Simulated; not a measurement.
# CH3BrO: the cost of one run

Computed with an electronic-structure code, Gaussian basis. Level: PBE0-D4 structure, single points in def2-TZVPPD.

Levels: PBE-D4, revPBE-D4, BLYP-D4, r2SCAN-D4, B97M-V, PBE0-D4, B3LYP-D4, HSE06-D4, wB97X-V, wB97M-V, B2PLYP, Hartree-Fock, MP2, CCSD, CCSD(T). The reference is CCSD(T) extrapolated to the basis limit. For elements past Ar these valence bases correlate outer-core shells poorly and lack relativity, so that limit is rough.

Correlated methods freeze the cores. Filled d shells of the heavier atoms are correlated. B3LYP uses VWN-RPA correlation. B2PLYP carries no dispersion term here.

176 further runs of the same task are left out: 176 set aside as unsound or not needed. Runs told in other sessions of the task aren't counted.

## 1. The starting structure

The pair, from a GFN2-xTB docking trial: 6 atoms, charge 0, spin multiplicity 1.

Atoms are counted from 1 here; the program's logs count them from 0.

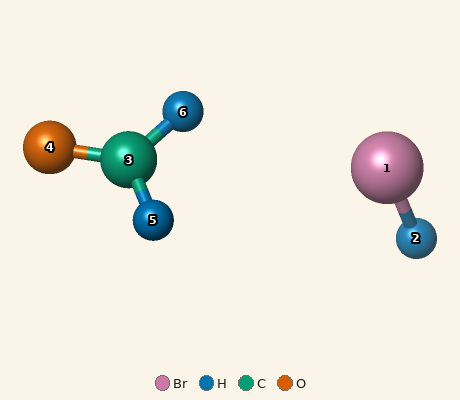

As it starts; bromine pink, hydrogen blue, carbon teal, oxygen orange; atoms are numbered from 1 in the order of the file.

Coordinates:

```
Br    0.5107    0.1085   -2.4584
H    -0.5767   -0.2239   -3.2744
C     0.0155    0.0300    1.4328
O    -0.4445    0.4686    2.4438
H    -0.0218   -1.0434    1.1771
H     0.5168    0.6602    0.6790
```

Atoms 1 to 2 are fragment A (HBr), the rest fragment B (CH2O).

## 2. A first relaxation in a small basis

File pre/in.yaml:

```yaml
crystal:
  periodic: [false, false, false]
  atoms:
    - {symbol: Br, position_ang: [0.510700, 0.108500, -2.458400]}
    - {symbol: H, position_ang: [-0.576700, -0.223900, -3.274400]}
    - {symbol: C, position_ang: [0.015500, 0.030000, 1.432800]}
    - {symbol: O, position_ang: [-0.444500, 0.468600, 2.443800]}
    - {symbol: H, position_ang: [-0.021800, -1.043400, 1.177100]}
    - {symbol: H, position_ang: [0.516800, 0.660200, 0.679000]}
basis:
  gaussian: {orbitals: def2-SVP}
hamiltonian: {xc: pbe, dispersion: d4}
relax: {f_tol: 0.03, max_steps: 250}
```

On the command line:

```console
$ dft run in.yaml --threads 4 --pin off --events-out ev --progress --plain --max-ram 9574MiB
```

**Question.** How long does this run take on 4 threads of Intel Xeon Platinum 8375C at 2.90GHz, shared host?

About 44 s.
